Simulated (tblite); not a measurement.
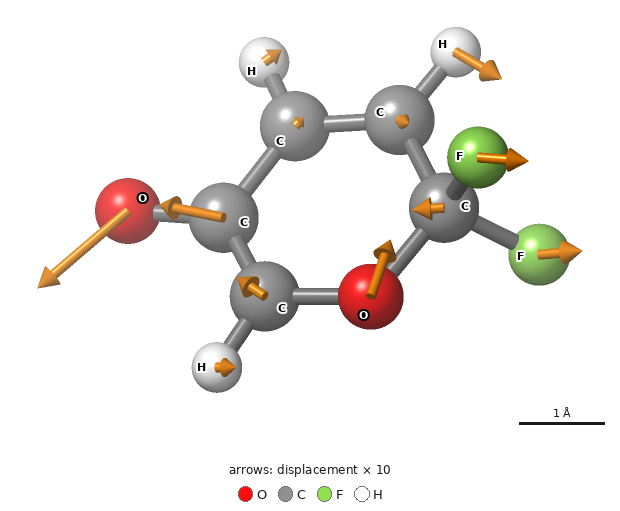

A relaxation of C5H3F2O2 (charge −1). The starting structure is drawn; orange arrows show the displacements, magnified 10 times. The two geometries are superimposed by the best rigid fit.

A ball-and-stick model, seen at a tilt.

All numbers below come from GFN2-xTB geometry optimisation, gas phase (tblite). 

**Describe the change and its energy.**

The largest move after the best rigid fit is that of an O atom, 0.14 Å. By element the largest moves are O 0.14 Å, C 0.10 Å, H 0.08 Å, F 0.06 Å. Among the contacts that change: C–O 1.420 → 1.318 Å, C–F 1.362 → 1.424 Å, C–O 1.378 → 1.423 Å, C–C 1.436 → 1.473 Å. Among the angles between lasting bonds that change: O–C–C 111.3° → 121.1°, F–C–F 104.6° → 98.0°, C–C–C 118.8° → 113.2°. Over 17 geometry steps the energy falls by 9.98 kcal/mol. The run took 0.29 s on 1 thread of Intel(R) Xeon(R) Processor @ 2.50GHz, with other jobs on the host.
